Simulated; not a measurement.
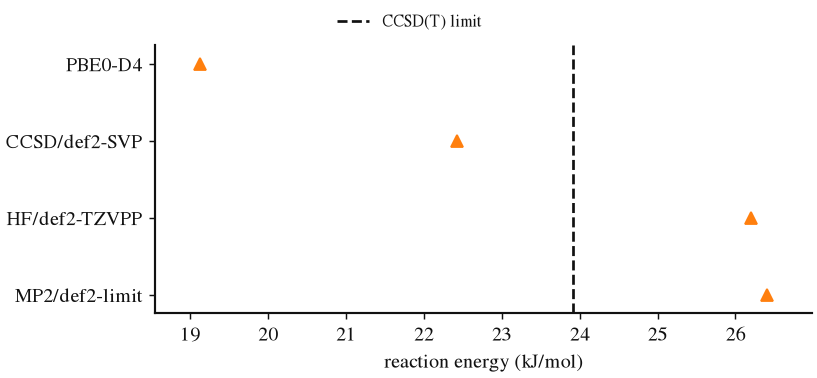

Electronic reaction energy of GeSi₂H₈ ([SiH3][GeH2][SiH3]) + CH₄Cl₂Si (C[SiH](Cl)Cl) → CH₆Cl₂Si₂ (C[Si]([SiH3])(Cl)Cl) + GeSiH₆ ([SiH3][GeH3]) (SMILES in brackets) at several levels (functionals in def2-TZVPP unless a basis is named), isolated molecules at PBE0-D4 triple-zeta geometries, minima by their frequencies, no zero-point or thermal terms. The line is frozen-core CCSD(T) at the basis limit (MP2 extrapolated from triple and quadruple zeta, plus CCSD(T) less MP2 in a smaller set). The distance of CCSD/def2-SVP to the limit includes basis error.

**What do zero-point energy and temperature add?**

Zero-point change −2.6 kJ/mol; at 298.15 K and 1 bar the CCSD(T) limit plus thermal terms gives an enthalpy of reaction of 22.3 and a free energy of 24.2 kJ/mol (harmonic PBE0-D4 modes, ideal gas).

**Give the values.**

| level | kJ/mol | less CCSD(T) limit |
| --- | --- | --- |
| PBE0-D4 | 19.1 | −4.8 |
| CCSD/def2-SVP | 22.4 | −1.5 |
| HF/def2-TZVPP | 26.2 | 2.3 |
| MP2/def2-limit | 26.4 | 2.5 |
| CCSD(T) limit | 23.9 | 0.0 |

Caveats: no scalar relativity up to krypton; outer-core shells are correlated without core-valence functions, which makes the correlated values less sure.
